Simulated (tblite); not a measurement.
# C6H10O2SSi: geometry relaxation (part 1 of 2)

C6H10O2SSi, computed with GFN2-xTB geometry optimisation, gas phase (tblite 0.8.0).

It belongs to a series of runs on one base structure; here: H on C replaced by C(S)CH3.

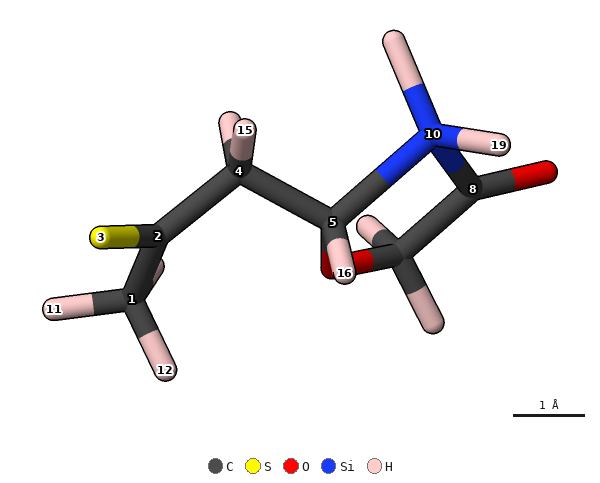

*The structure as given in the input (stick view, seen at a tilt; atoms are numbered from 1 in the order of the input).*

Bond lengths as drawn: C–C 1.46 to 1.52 Å, C–H 1.09 to 1.13 Å, C–O 1.22 to 1.33 Å, C–S 1.47 Å, C–Si 1.87 to 1.89 Å and H–Si 1.44 Å.

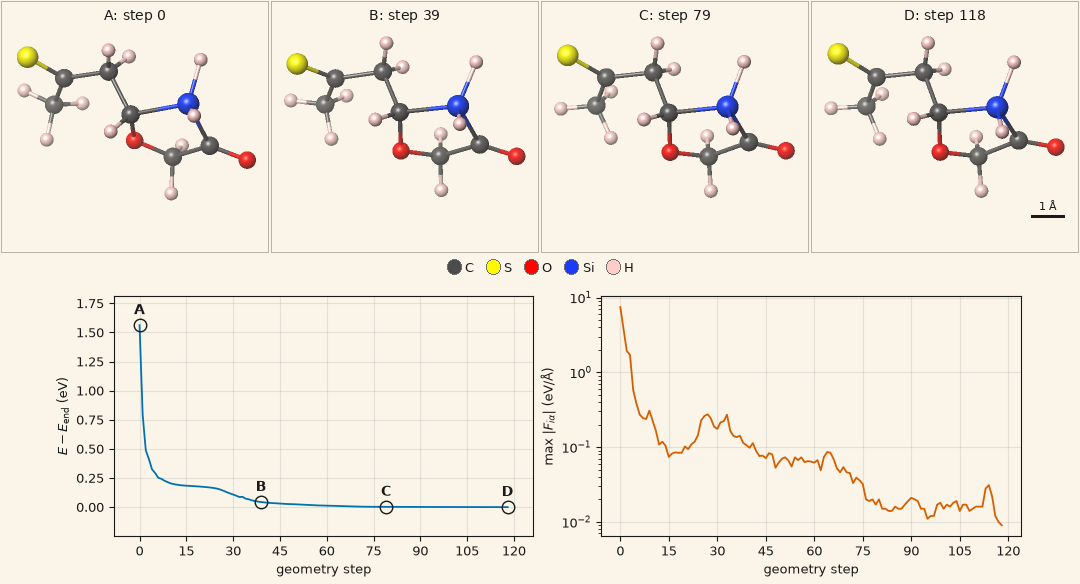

*Frames of the relaxation (ball-and-stick view, seen at a tilt) above the curves, on which the letters mark them (steps are counted from 0).*

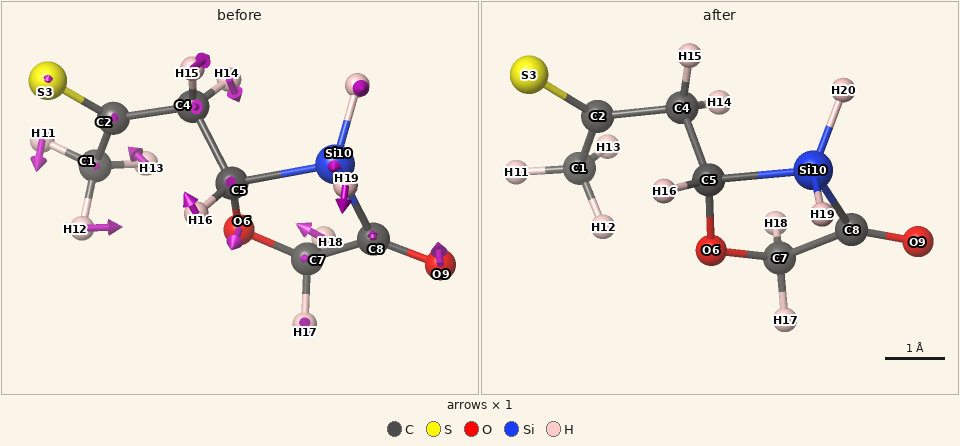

*Before (left) and after (right) the relaxation, at one scale (ball-and-stick view, seen at a tilt). The pink arrows give the displacements, at true length.*

Over 118 geometry steps the energy falls by 1.562 eV. The largest force component goes from 7.5 to 0.009 eV/Å. The largest move after the best rigid fit is that of H12, 0.70 Å. Largest moves by element: H 0.70 Å, O 0.59 Å, C 0.30 Å, Si 0.27 Å, S 0.13 Å. Among the contacts that change: C2–S3 1.472 → 1.627 Å, C5–O6 1.333 → 1.424 Å, O6–C7 1.315 → 1.405 Å, C8–Si10 1.866 → 1.930 Å. Among the angles that change: C5–O6–C7 121.7° → 113.7°, C1–C2–C4 124.6° → 117.2°, O6–C5–H16 110.0° → 104.4°. (Atoms are counted from 1 in the order of the input.)

These pictures come from the run below.

**The input**
```
{"job": {"kind": "relax", "xc": "GFN2-xTB", "basis": "xTB"}, "charge": 0, "multiplicity": 1}
C      2.536900     0.826300    -0.224700
C      2.132300    -0.603000    -0.186200
S      3.152200    -1.611700     0.142000
C      0.766900    -1.091600    -0.441500
C     -0.249700    -0.529900     0.541400
O     -0.281200     0.798200     0.436800
C     -1.400100     1.447300     0.201500
C     -2.596700     0.621100     0.111900
O     -3.759000     0.979600     0.038200
Si    -1.988400    -1.143000     0.118100
H      3.602500     0.873800    -0.537800
H      2.450900     1.304500     0.780700
H      1.897700     1.362200    -0.950900
H      0.474500    -0.768900    -1.445100
H      0.700500    -2.186800    -0.371100
H      0.015200    -0.827400     1.597900
H     -1.588400     2.215800     0.990300
H     -1.339200     2.015100    -0.760200
H     -2.570700    -1.950600     1.158600
H     -1.961200    -1.720200    -1.202700
```

The first line tells a small driver script what to run in tblite; the rest is the geometry in Å.

Launch command:
```bash
OMP_NUM_THREADS=1 python <driver script> task.json out
```

**Log**
```
step      E/eV     max force
  0    -842.01264   10.653
  1    -842.78262    5.451
  2    -843.08664    2.799
  3    -843.16282    2.394
  4    -843.25003    0.781
  5    -843.28232    0.442
  6    -843.32232    0.354
  7    -843.33202    0.249
  8    -843.34829    0.265
  9    -843.36032    0.320
 10    -843.37116    0.242
 11    -843.37763    0.188
 12    -843.38237    0.132
 13    -843.38606    0.133
 14    -843.38888    0.112
 15    -843.39089    0.087
 16    -843.39252    0.097
 17    -843.39406    0.105
 18    -843.39577    0.087
 19    -843.39771    0.107
 20    -843.39983    0.111
 21    -843.40210    0.120
 22    -843.40466    0.137
 23    -843.40771    0.169
 24    -843.41163    0.189
 25    -843.41716    0.234
 26    -843.42512    0.272
 27    -843.43562    0.282
 28    -843.44713    0.251
 29    -843.45730    0.217
 30    -843.46659    0.219
 31    -843.47710    0.282
 32    -843.48790    0.278
 33    -843.48636    0.337
 34    -843.50237    0.194
 35    -843.50738    0.172
 36    -843.51664    0.157
 37    -843.52257    0.168
 38    -843.52803    0.141
 39    -843.53125    0.119
 40    -843.53429    0.115
 41    -843.53724    0.138
 42    -843.53943    0.117
 43    -843.54088    0.087
 44    -843.54217    0.082
 45    -843.54434    0.098
 46    -843.54588    0.118
 47    -843.54769    0.091
 48    -843.54872    0.061
 49    -843.54964    0.066
 50    -843.55068    0.072
 51    -843.55202    0.080
 52    -843.55337    0.084
 53    -843.55462    0.082
 54    -843.55584    0.091
 55    -843.55719    0.079
 56    -843.55861    0.078
 57    -843.55989    0.087
 58    -843.56084    0.073
 59    -843.56156    0.065
 60    -843.56227    0.062
 61    -843.56301    0.073
 62    -843.56373    0.067
 63    -843.56446    0.078
 64    -843.56525    0.087
 65    -843.56608    0.085
 66    -843.56696    0.074
 67    -843.56783    0.062
 68    -843.56868    0.060
 69    -843.56947    0.058
 70    -843.57025    0.057
 71    -843.57081    0.051
 72    -843.57124    0.034
 73    -843.57158    0.044
 74    -843.57190    0.040
 75    -843.57214    0.034
 76    -843.57228    0.023
 77    -843.57236    0.020
 78    -843.57243    0.020
 79    -843.57251    0.018
 80    -843.57258    0.021
 81    -843.57265    0.020
 82    -843.57272    0.019
 83    -843.57279    0.017
 84    -843.57286    0.019
 85    -843.57294    0.021
 86    -843.57301    0.020
 87    -843.57308    0.024
 88    -843.57317    0.023
 89    -843.57328    0.023
 90    -843.57339    0.021
 91    -843.57348    0.020
 92    -843.57355    0.020
 93    -843.57361    0.018
 94    -843.57367    0.016
 95    -843.57372    0.014
 96    -843.57376    0.015
 97    -843.57380    0.014
 98    -843.57385    0.018
 99    -843.57392    0.021
100    -843.57399    0.018
101    -843.57404    0.018
102    -843.57408    0.017
103    -843.57412    0.018
104    -843.57416    0.019
105    -843.57420    0.019
106    -843.57425    0.020
107    -843.57431    0.018
108    -843.57436    0.017
109    -843.57442    0.018
110    -843.57447    0.016
111    -843.57451    0.017
112    -843.57456    0.018
113    -843.57463    0.030
114    -843.57471    0.033
115    -843.57479    0.022
116    -843.57486    0.014
117    -843.57489    0.011
118    -843.57491    0.009
```

**Trajectory as extended XYZ (Å, eV, eV/Å), 11 of the 119 frames kept, from step=0 to step=118**
```
20
Properties=species:S:1:pos:R:3:forces:R:3 step=0 energy=-842.01264
C     2.5369    0.8263   -0.2247   -0.3050   1.0090  -0.4260
C     2.1323   -0.6030   -0.1862   -5.1920   5.5820  -1.4390
S     3.1522   -1.6117    0.1420    7.4620  -7.2140   2.3990
C     0.7669   -1.0916   -0.4415   -0.9290   0.0020  -0.4320
C    -0.2497   -0.5299    0.5414   -0.4350  -2.8790   0.8600
O    -0.2812    0.7982    0.4368    3.2640   2.3210   0.6810
C    -1.4001    1.4473    0.2015   -2.0940   3.0140  -0.4140
C    -2.5967    0.6211    0.1119   -2.1350  -0.4410  -0.2590
O    -3.7590    0.9796    0.0382    0.6860   0.2770   0.0350
Si   -1.9884   -1.1430    0.1181   -0.1810  -1.3620   0.1310
H     3.6025    0.8738   -0.5378   -0.6980   0.1120   0.2370
H     2.4509    1.3045    0.7807   -0.0780  -0.3690  -0.8020
H     1.8977    1.3622   -0.9509    0.4140   0.0790   0.4820
H     0.4745   -0.7689   -1.4451   -0.1450  -0.0740  -0.1040
H     0.7005   -2.1868   -0.3711    0.3580   0.2630  -0.1750
H     0.0152   -0.8274    1.5979    0.1880   0.1450  -0.5910
H    -1.5884    2.2158    0.9903    0.1410  -0.0580  -0.1850
H    -1.3392    2.0151   -0.7602    0.0080  -0.0170   0.1820
H    -2.5707   -1.9506    1.1586   -0.1850  -0.2100   0.2060
H    -1.9612   -1.7202   -1.2027   -0.1460  -0.1820  -0.3860
20
Properties=species:S:1:pos:R:3:forces:R:3 step=12 energy=-843.38237
C     2.5381    0.8016   -0.2569   -0.0690  -0.0170  -0.0210
C     2.1972   -0.6420   -0.1868   -0.0010  -0.0590   0.1070
S     3.3239   -1.7404    0.2277    0.0200  -0.0380   0.0120
C     0.7971   -1.0881   -0.4619   -0.0170   0.0670  -0.0580
C    -0.2469   -0.5484    0.5431    0.0660   0.0910   0.0260
O    -0.2643    0.8833    0.5542    0.0550   0.0800   0.0150
C    -1.4585    1.5419    0.2148   -0.0050   0.0010   0.0040
C    -2.6530    0.6240    0.1106   -0.1080   0.0440  -0.0120
O    -3.7859    1.0263    0.0155    0.0570  -0.0570  -0.0220
Si   -2.0095   -1.1892    0.1381    0.0130   0.0180   0.0140
H     3.5829    0.9294   -0.5382   -0.0660   0.0320   0.0670
H     2.3867    1.2411    0.7317    0.0330  -0.0130  -0.0230
H     1.8878    1.3384   -0.9411    0.0040  -0.0050  -0.0790
H     0.5024   -0.7563   -1.4598    0.0460   0.0370  -0.0900
H     0.7646   -2.1810   -0.4300   -0.0360   0.0990  -0.0050
H     0.0891   -0.8333    1.5481    0.0030  -0.0870   0.0230
H    -1.6489    2.3172    0.9674    0.0160  -0.0480   0.0520
H    -1.3573    2.0671   -0.7491    0.0640  -0.1070  -0.0440
H    -2.6127   -2.0121    1.1712   -0.0190  -0.0180   0.0640
H    -2.0377   -1.7690   -1.2015   -0.0560  -0.0200  -0.0320
20
Properties=species:S:1:pos:R:3:forces:R:3 step=24 energy=-843.41163
C     2.5300    0.8006   -0.2552   -0.0490  -0.0440   0.0080
C     2.1977   -0.6481   -0.1622   -0.0150   0.0240  -0.1440
S     3.2945   -1.7675    0.2773   -0.0730   0.1050   0.0300
C     0.7967   -1.0482   -0.5047   -0.0020   0.0570   0.0620
C    -0.2335   -0.5452    0.5369   -0.0080  -0.0480   0.0370
O    -0.2704    0.8771    0.6554   -0.0800  -0.0450  -0.0510
C    -1.4403    1.5271    0.2278   -0.0460   0.0200  -0.0160
C    -2.6416    0.6111    0.1136    0.0430   0.0350   0.0010
O    -3.7685    1.0099   -0.0304   -0.0370   0.0500  -0.0030
Si   -2.0061   -1.1998    0.1601    0.0560   0.0220   0.0440
H     3.5841    0.9493   -0.4923   -0.1120  -0.0200   0.0820
H     2.3155    1.2739    0.7067    0.0540  -0.0530  -0.0230
H     1.8979    1.2981   -0.9898    0.1010  -0.0260  -0.0260
H     0.5491   -0.6562   -1.4975   -0.0500  -0.0450   0.0980
H     0.7081   -2.1384   -0.5046    0.1070   0.0930  -0.1250
H     0.1237   -0.8860    1.5169    0.0150  -0.0900   0.0110
H    -1.6438    2.3314    0.9428    0.0000   0.0190  -0.0280
H    -1.3030    1.9890   -0.7644    0.0630  -0.0340   0.0040
H    -2.5836   -1.9885    1.2405    0.0160   0.0060  -0.0300
H    -2.1117   -1.7790   -1.1800    0.0180  -0.0240   0.0690
```

Time and hardware: the GFN2-xTB geometry optimisation behind this (20 atoms in its input) took 2.1 s of wall time on one thread of Arm Neoverse N1, with a peak memory of 0.18 GiB. The host was shared, so the time is rough.
